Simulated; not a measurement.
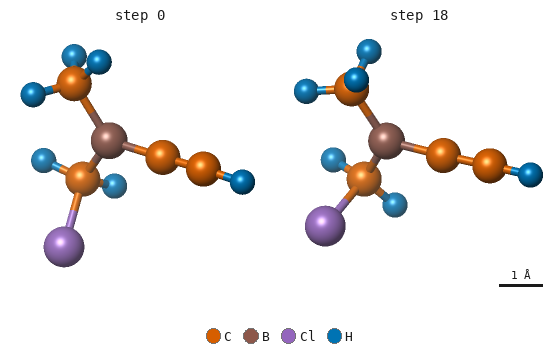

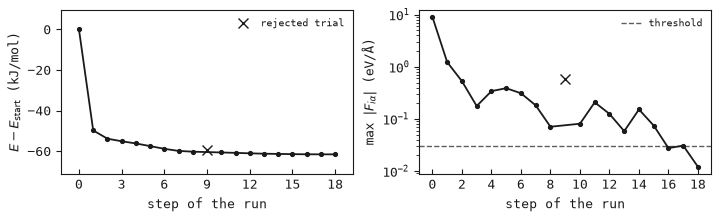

First and last geometry of a relaxation of C₄H₆BCl (coarse preliminary run), with the history of the run. The picture is a ball-and-stick view, seen at a tilt.

The start comes from a force field.

Level of theory: RKS PBE-D4/def2-SVP.

Input file:
```yaml
crystal:
  periodic: [false, false, false]
  atoms:
    - {symbol: C, position_ang: [-2.598000, 0.057400, 0.478700]}
    - {symbol: C, position_ang: [-1.467900, 0.037300, 0.240800]}
    - {symbol: B, position_ang: [0.011400, -0.036700, -0.059000]}
    - {symbol: C, position_ang: [0.816100, -1.443000, -0.247300]}
    - {symbol: C, position_ang: [0.898500, 1.291700, -0.200700]}
    - {symbol: Cl, position_ang: [0.890900, 2.199900, 1.359500]}
    - {symbol: H, position_ang: [-3.657800, 0.159100, 0.668700]}
    - {symbol: H, position_ang: [0.038200, -2.253200, -0.131500]}
    - {symbol: H, position_ang: [1.548200, -1.561600, 0.554600]}
    - {symbol: H, position_ang: [1.185900, -1.507400, -1.236600]}
    - {symbol: H, position_ang: [0.447500, 1.938300, -0.955800]}
    - {symbol: H, position_ang: [1.964000, 1.063100, -0.437500]}
basis:
  gaussian: {orbitals: def2-SVP}
hamiltonian: {xc: pbe, dispersion: d4}
relax: {f_tol: 0.03, max_steps: 200}
```

Run as
```bash
dft run in.yaml --threads 4 --pin off --events-out ev --progress --plain --max-ram 10444MiB
```

**Read the history and describe the run.**

It converged. Over 17 accepted moves (18 points after the start) the energy falls by 61.5 kJ/mol. Largest force component: 9 eV/Å at the start, 0.012 eV/Å at the end. The line search rejected the trial step at point 9 of the run, counted from 0. The largest move after the best rigid fit is that of H8, 0.77 Å. Largest moves by element: H 0.77 Å, Cl 0.76 Å, C 0.27 Å, B 0.05 Å. Some distances before and after: C1–C2 1.155 → 1.231 Å, C4–H10 1.058 → 1.116 Å, B3–C4 1.631 → 1.573 Å, C5–Cl6 1.805 → 1.833 Å. Bond angles that change, for instance: B3–C5–Cl6 109.8° → 93.5°, H9–C4–H10 116.5° → 106.9°, B3–C5–H11 108.9° → 117.9°. Among other motions, groups turn about B3–C4 by about 35°, B3–C5 by about 30°.

| step | E − E(0), kJ/mol | largest force component, eV/Å | note |
| --- | --- | --- | --- |
| 0 | 0.00 | 9.0218 |  |
| 1 | -49.74 | 1.2296 |  |
| 2 | -53.81 | 0.5295 |  |
| 3 | -55.08 | 0.1768 |  |
| 4 | -56.16 | 0.3413 |  |
| 5 | -57.47 | 0.3890 |  |
| 6 | -58.81 | 0.3110 |  |
| 7 | -59.83 | 0.1822 |  |
| 8 | -60.22 | 0.0709 |  |
| 9 | -59.27 | 0.5745 | rejected |
| 10 | -60.60 | 0.0809 |  |
| 11 | -60.80 | 0.2082 |  |
| 12 | -61.02 | 0.1251 |  |
| 13 | -61.21 | 0.0582 |  |
| 14 | -61.32 | 0.1521 |  |
| 15 | -61.43 | 0.0746 |  |
| 16 | -61.49 | 0.0276 |  |
| 17 | -61.52 | 0.0308 |  |
| 18 | -61.53 | 0.0121 |  |

The run behind this (12 atoms in its input) took 26 s on 4 threads of Arm Neoverse V1. The host was shared with other jobs. The program was a development build.
